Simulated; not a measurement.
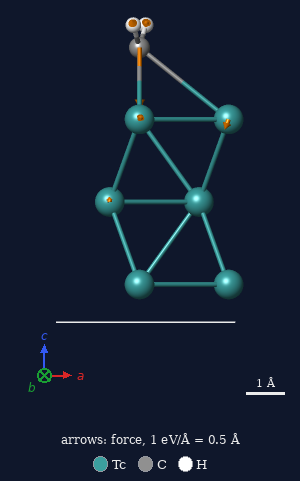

Starting geometry of a slab of composition Tc12H2C with the computed forces as orange arrows. Style: ball-and-stick. Shown: the cell of the calculation, outlined in the plane, without the vacuum (origin shifted), along the b axis.

It is CH2 on Tc(0001), set down by a guess. The run was meant to prepare an end point of a later path (molecule hop) calculation, from a guessed geometry; whether the relaxed structure still is that end point isn't judged here. 4 atoms are held fixed.

Level of theory: DFT PBE-D3(BJ), scalar-relativistic, plane waves, PAW. Settings: plane-wave cutoff 600 eV; k-point mesh 4 × 4 × 1; occupations fermi dirac; smearing width 0.15 eV; no spin polarisation; atoms relaxed in a fixed cell; force threshold 0.03 eV/Å; at most 60 steps.

Q: What follows when this structure is relaxed?

A: It isn't relaxed: the largest force vector, on the C atom, is 3.25 eV/Å. The final displacements have little in common with the starting forces (cosine between the two patterns 0.26). The atom that moves furthest is an H atom (1.07 Å at 80° to the normal (−c side)). By element the largest moves are H 1.07 Å, C 0.99 Å, Tc 0.28 Å. The cell doesn't change. Among the contacts that change: C–Tc 3.049 → 2.117 Å, C–Tc 2.435 → 2.175 Å, C–Tc 2.272 → 2.118 Å, Tc–Tc 2.708 → 2.554 Å. Bond angles that change, for instance: Tc–C–H 155.4° → 122.9°, Tc–C–H 85.9° → 59.6°, Tc–C–H 91.3° → 116.0°. Over 13 geometry steps the energy falls by 1.464 eV per cell of the calculation. Largest force component left free by the constraints: 3.2 eV/Å at the start, 0.023 eV/Å at the end.

Limits of the set-up: the periodic images lie only 5.5 Å apart, so the values are limited by the cell's size.

The PBE-D3(BJ) relaxation behind this (15 atoms in its input) took 3 min of wall time on 4 threads of Intel Xeon Platinum 8488C (Sapphire Rapids), with a peak memory of 2.2 GiB. Command: `dft run input.yaml --threads 4 --pin off --max-ram 10240MiB --backend cpu --events-out ev --progress --plain --runs-dir out`. The host was shared, and the program was a development build.
